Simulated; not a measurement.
# Counting the atoms in a cell of Cd₃HgTe₄

Cd₃HgTe₄ (space group P4̄3m, No. 215); a = 6.494 Å. The picture shows the structure after relaxing cell and atoms with PBEsol.

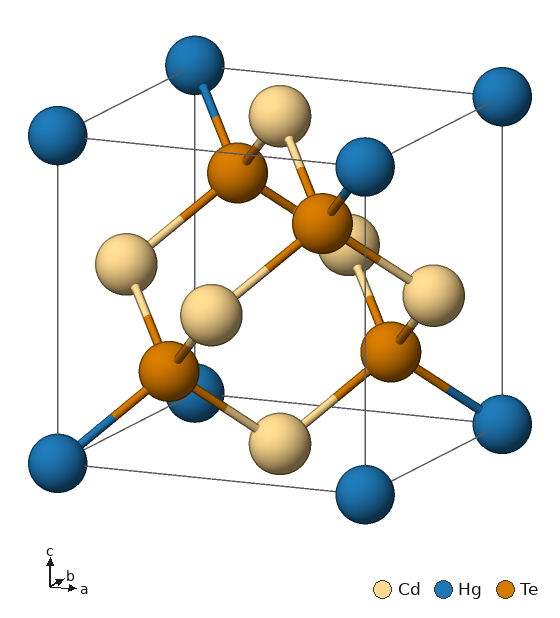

The picture shows more atoms than one cell owns: a corner is shared by eight cells, an edge by four and a face by two. That gives:

| element | place | drawn | share of each | atoms |
| --- | --- | --- | --- | --- |
| Cd | on a face | 6 | 1/2 | 3 |
| Hg | at a corner | 8 | 1/8 | 1 |
| Te | inside | 4 | 1 | 4 |

So the cell holds 3 Cd, 1 Hg and 4 Te, which is one formula unit of Cd₃HgTe₄.

Its volume is 273.93 Å³ and the atoms in it weigh 1048.23 u, so the density is 1048.23 × 1.6605 / 273.93 = 6.35 g/cm³.

This arrangement was built for the calculation; it isn't taken from a measured crystal.

Run time: 26 s on 4 threads of Arm Neoverse V2, shared host (cell relaxation, PBEsol, Cd3HgTe4, 8 atoms, k-mesh 6×6×6, cutoff 420 eV).
